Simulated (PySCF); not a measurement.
**Run report: C$_{2}$H$_{4}$ClF, NMR shielding calculation**

The run: NMR shielding calculation of C$_{2}$H$_{4}$ClF (Ethane, 1-chloro-2-fluoro-), SMILES FCCCl. Method and program: GIAO KT2/pcSseg-1 NMR shielding, non-relativistic, gas phase (PySCF 2.14.0).

The geometry comes from this level: GFN2-xTB, MD frame at 5700 fs, 350 K. Figures and captions count atoms from 1; the log counts them from 0 in places.

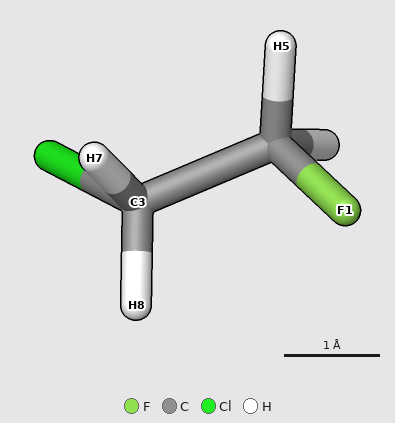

**Figure 1.** The structure (stick view, seen at a tilt; atoms are numbered from 1 in the order of the input).

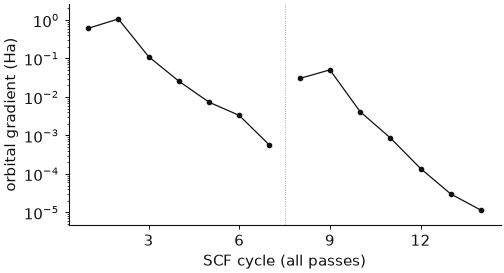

**Figure 2.** Convergence of the self-consistent field: orbital gradient against the SCF cycle. The dotted line marks the change from a coarse to the final integration grid. The first 7 cycles use a coarse grid, the final grid takes over at cycle 8, and the field converges after 14 cycles in all.

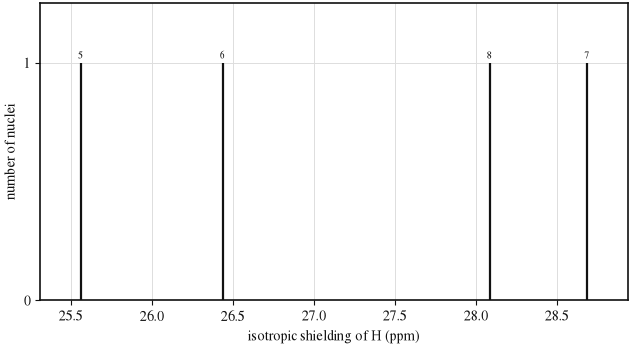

**Figure 3.** Isotropic shieldings of the hydrogen nuclei in this fixed geometry, labelled by atom number; shielding grows to the right, so chemical shift grows to the left. The least shielded is H5 (25.6 ppm), the most shielded H7 (28.7 ppm).

These pictures come from the run below.

The input
```
{"job": {"kind": "nmr", "xc": "KT2", "basis": "pcSseg-1", "pop": false}, "charge": 0, "multiplicity": 1}
F      4.452835     0.539571    -1.839173
C      3.442501    -0.327455    -1.569413
C      2.616284    -0.469303    -2.892460
Cl     1.041932    -1.184317    -2.569383
H      4.032486    -1.250787    -1.313822
H      2.889238     0.018881    -0.669198
H      3.130799    -1.173479    -3.452718
H      2.557569     0.455981    -3.481179
```

The first line tells a small driver script what to run in PySCF; the rest is the geometry in Å.

Launch command:
```bash
OMP_NUM_THREADS=1 python <driver script> task.json out
```

Output
```
coarse grid: 7368 points
cycle   1  E = -644.5275086097  dE =  2.826e-01  |g| = 6.096e-01  |ddm| = 2.344e+00
cycle   2  E = -644.4108948885  dE =  1.166e-01  |g| = 1.066e+00  |ddm| = 1.273e+00
cycle   3  E = -644.5824118525  dE = -1.715e-01  |g| = 1.119e-01  |ddm| = 9.019e-01
cycle   4  E = -644.5849301437  dE = -2.518e-03  |g| = 2.581e-02  |ddm| = 1.254e-01
cycle   5  E = -644.5850741033  dE = -1.440e-04  |g| = 7.319e-03  |ddm| = 2.811e-02
cycle   6  E = -644.5850838958  dE = -9.793e-06  |g| = 3.319e-03  |ddm| = 9.307e-03
cycle   7  E = -644.5850866861  dE = -2.790e-06  |g| = 5.620e-04  |ddm| = 3.495e-03
final grid: 67256 points
cycle   8  E = -644.6381948128  dE = -7.167e-05  |g| = 3.024e-02  |ddm| = 3.520e-02
cycle   9  E = -644.6378836182  dE =  3.112e-04  |g| = 5.071e-02  |ddm| = 5.072e-02
cycle  10  E = -644.6383296276  dE = -4.460e-04  |g| = 4.147e-03  |ddm| = 3.483e-02
cycle  11  E = -644.6383324121  dE = -2.784e-06  |g| = 8.646e-04  |ddm| = 3.770e-03
cycle  12  E = -644.6383326032  dE = -1.911e-07  |g| = 1.382e-04  |ddm| = 1.111e-03
cycle  13  E = -644.6383326076  dE = -4.383e-09  |g| = 3.012e-05  |ddm| = 1.653e-04
cycle  14  E = -644.6383326078  dE = -1.958e-10  |g| = 1.142e-05  |ddm| = 2.912e-05
converged SCF energy = -644.6383326078

GIAO shielding tensors (ppm)
atom      isotropic    diamagn.    paramagn.     s11        s22        s33       span
  0 F      387.495     462.869     -75.374    345.929    358.013    458.542    112.613
  1 C       93.956     240.837    -146.880     58.730     76.875    146.263     87.533
  2 C      142.071     246.859    -104.788    113.447    139.349    173.417     59.970
  3 Cl     909.550    1151.577    -242.027    773.053    872.430   1083.168    310.116
  4 H       25.562      26.674      -1.111     21.615     26.487     28.585      6.970
  5 H       26.438      28.837      -2.399     22.700     27.809     28.804      6.104
  6 H       28.687      27.476       1.211     23.612     28.015     34.436     10.824
  7 H       28.086      28.558      -0.473     22.995     27.369     33.893     10.898
```

Key numbers

| quantity | value |
| --- | --- |
| outcome | converged |
| total energy | −644.638333 hartree |
| HOMO | −7.30 eV |
| LUMO | −0.37 eV |
| dipole moment | 0.60 D |
| isotropic shielding, F | 387.5 ppm |
| isotropic shielding, C | 94.0 to 142.1 ppm |
| isotropic shielding, Cl | 909.6 ppm |
| isotropic shielding, H | 25.6 to 28.7 ppm |
| hardware | 1 CPU thread, shared host |
| wall time | 6.1 s |
| peak memory | 0.39 GiB |

Hardware used: one thread of Intel Xeon at 2.6 GHz. The machine was shared with other jobs.
